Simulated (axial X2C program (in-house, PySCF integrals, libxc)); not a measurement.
Relativistic diatomic calculation for RbTi

- system: RbTi, single determinant with M_S = 3/2 and |Λ| = 2.
- method: BLYP, spin-free X2C-1e, Rb dyall-cv3z, Ti dyall-cv3z (cores contracted) (axial X2C program (in-house, PySCF integrals, libxc))

## The input
```
{"zs": [37, 22], "q": 0, "bas": ["dyall-cv3z", "dyall-cv3z"], "levels": ["PBE0", "HF", "BLYP"], "cc": true, "r0": 3.46, "thr": -1.0, "nmax": 90, "npts": 10, "nst": 2, "ntry": 6}
```

The line is the task of a batch: nuclear charges, charge, bases, the levels to run, a first guess of the distance and further settings. This report covers BLYP without spin-orbit coupling. The log is that of the reference distance 3.47 Å.

The run was one of a batch that the task file lists, launched with:
```bash
python <driver script> task.json out
```

## Output
```
spin-free X2C-1e  BLYP
basis functions 244  fitting functions 1327  grid points 5805
iter        total energy     max residual
   1      -3834.904344990     9.16e-02
   2      -3834.909723971     1.85e-02
   3      -3834.884664831     6.02e-02
   4      -3834.912002816     4.16e-03
   5      -3834.912089577     4.00e-03
   6      -3834.912391798     1.69e-03
   7      -3834.912447131     1.99e-04
   8      -3834.912449821     1.49e-04
   9      -3834.912450148     3.21e-05
  10      -3834.912450209     1.24e-05
  11      -3834.912450211     5.82e-06
converged
one-electron -5552.15336810  Coulomb 1737.30823617  exact exchange 0.00000000  xc functional -144.20283692  nuclear repulsion 124.13551864
```

## The points of the curve

| R (Å) | E (hartree) | dipole (D; origin at the first atom, positive when the second is positive) | highest filled (eV) | lowest empty (eV) |
| --- | --- | --- | --- | --- |
| 3.262 | −3834.911960 | −5.14 | −1.45 | −1.82 |
| 3.366 | −3834.912446 | −5.27 | −1.40 | −1.85 |
| 3.470 | −3834.912450 | −5.39 | −1.36 | −1.88 |
| 3.591 | −3834.911961 | −5.53 | −1.32 | −1.92 |
| 3.713 | −3834.911068 | −5.65 | −1.29 | −1.96 |

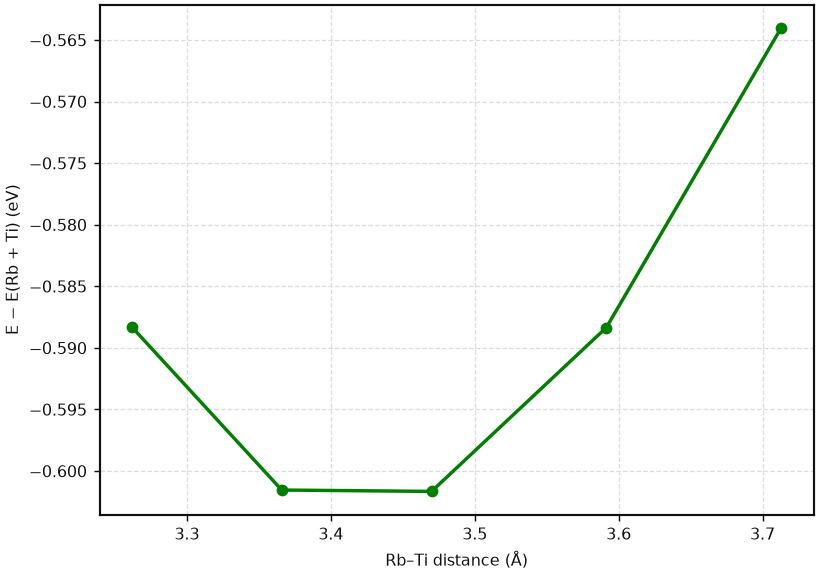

Fig. 1: Energy at 5 bond lengths, for one set of occupations held fixed; the line joins the points. A polynomial of degree 3 through 5 points gives rₑ = 3.417 Å, ωₑ = 98.41 cm⁻¹ and Bₑ = 0.04711 cm⁻¹. The minimum lies 0.60 eV below Rb + Ti, each computed as one determinant at the same level.

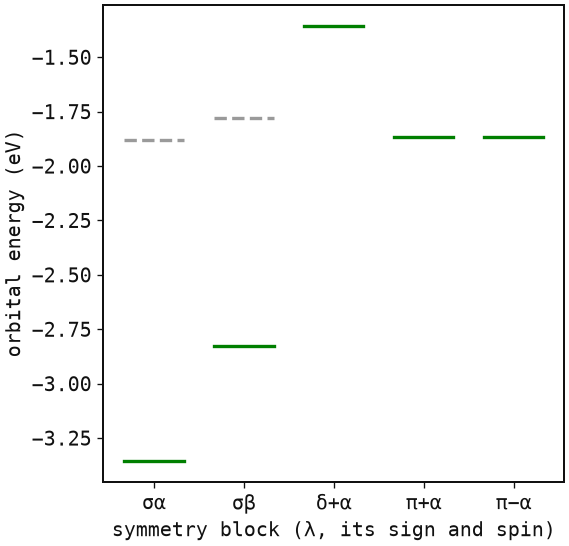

Fig. 2: Orbital energies near the frontier at 3.47 Å, filled (solid) and empty (dashed); a label such as π−α means λ = −1 and α spin. The highest filled orbital (δ+α; 99 % Ti d) lies at −1.36 eV, the lowest empty one (σα; 45 % Rb s, 23 % Rb p) at −1.88 eV.

## Key numbers

| quantity | value |
| --- | --- |
| outcome | converged |
| bond length rₑ | 3.417 Å |
| ωₑ | 98.41 cm⁻¹ |
| energy at the minimum | −3834.91250 hartree |
| depth below the fragments | 0.60 eV |
| largest ⟨S²⟩ along the curve | 3.82 |
| hardware | 1 CPU thread, shared host |
| wall time | 5.1 s |

## Remarks

To bear in mind: 5 of the 10 points asked for were kept; at every distance an empty level lies below a filled one, since the occupations are held fixed.
